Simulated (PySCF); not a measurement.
**Core-level calculation of Si₃PH₉O**

System: Si₃PH₉O.
Method: delta-SCF UKS SCAN, def2-TZVP on the ionised atom, pcseg-1 elsewhere, spin-free X2C (PySCF 2.14.0).

Figures and captions count atoms from 1; the log counts them from 0 in places.

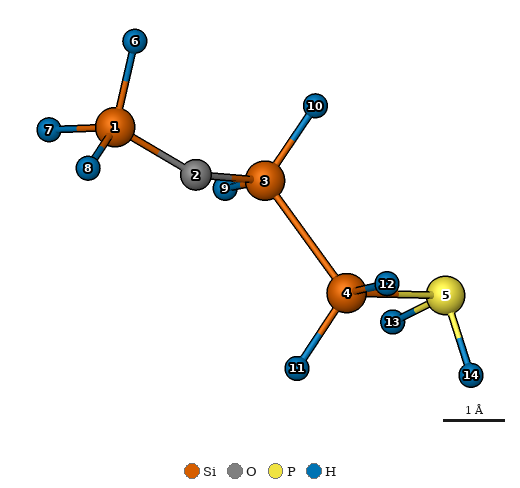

The structure (ball-and-stick view, seen at a tilt; atoms are numbered from 1 in the order of the input).

## The input
```
{"job": {"kind": "xps", "basis": "def2-TZVP"}, "charge": 0, "multiplicity": 1}
Si    -3.190162    -0.382279     0.048444
O     -1.541528    -0.318943     0.210532
Si    -0.238643     0.518928     0.810978
Si     1.722117    -0.559061     0.118968
P      3.487108     0.523113     1.059272
H     -3.839488    -0.481583     1.390672
H     -3.690231     0.844972    -0.642563
H     -3.534768    -1.584510    -0.760830
H     -0.257148     1.931060     0.309658
H     -0.294676     0.565123     2.306192
H      1.789735    -0.619416    -1.375397
H      1.734037    -1.958180     0.649083
H      3.388762     1.646475     0.180312
H      4.457730    -0.140506     0.247159
```

The first line tells a small driver script what to run in PySCF; the rest is the geometry in Å.

Launched with:
```bash
OMP_NUM_THREADS=1 python <driver script> task.json out
```

## Log
```
ground state, core basis on atom 0 (Si), 150 functions
  cycle   1  E = -1292.82536630  |g| = 7.28e-01
  cycle   2  E = -1292.41532058  |g| = 1.60e+00
  cycle   3  E = -1292.92578783  |g| = 1.15e-01
  cycle   4  E = -1292.92849192  |g| = 5.76e-02
  cycle   5  E = -1292.92975481  |g| = 1.08e-02
  cycle   6  E = -1292.92980180  |g| = 2.89e-03
  cycle   7  E = -1292.92980377  |g| = 6.51e-04
  cycle   8  E = -1292.92980341  |g| = 2.07e-04
  E(ground) = -1293.00944738 Eh
hole in Si 1s of atom 0
  cycle   1  E = -1223.95668682  |g| = 2.95e+00
  cycle   2  E = -1222.40636448  |g| = 2.05e+00
[... 102 cycles left out ...]
  cycle   1  E = -1287.48802855  |g| = 1.32e+00
  cycle   2  E = -1282.22085197  |g| = 2.21e+00
  cycle   3  E = -1284.56179597  |g| = 1.46e+00
  cycle   4  E = -1287.85428845  |g| = 1.65e-01
  cycle   5  E = -1287.86980572  |g| = 8.20e-02
  cycle   6  E = -1287.87389329  |g| = 2.78e-02
  cycle   7  E = -1287.87445881  |g| = 1.03e-02
  cycle   8  E = -1287.87454245  |g| = 2.47e-03
  cycle   9  E = -1287.87454816  |g| = 9.16e-04
  cycle  10  E = -1287.87454649  |g| = 4.64e-04
  E(ion) = -1287.97748635 Eh   <S^2> = 0.7532   hole on atom = 1.002   binding energy = 136.909 eV
  2p3/2 = 136.686 eV   2p1/2 = 137.560 eV
```

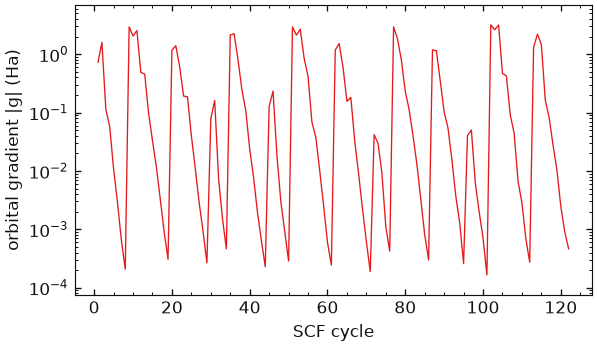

Convergence of the self-consistent field: orbital gradient |g| against the SCF cycle. All cycles printed in the log are drawn one after another.

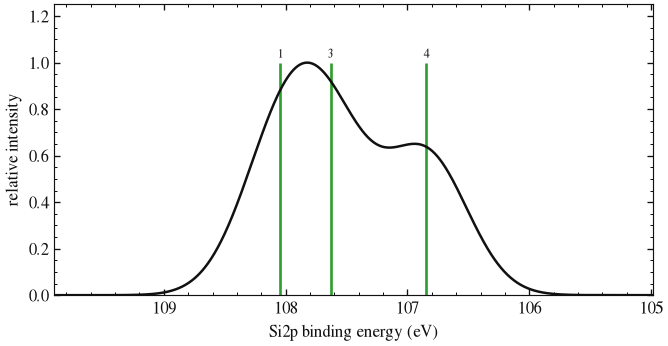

Si2p binding energies by ΔSCF of the atoms computed, labelled by atom number, with a Gaussian envelope of 0.8 eV full width. They run from 106.84 eV (atom 4) to 108.04 eV (atom 1).

## Key numbers

- outcome: converged
- hardware: 1 CPU thread, shared host
- wall time: 42 s
- peak memory: 0.56 GiB

Hardware: one thread of Arm Neoverse V2. The machine was shared with other jobs.
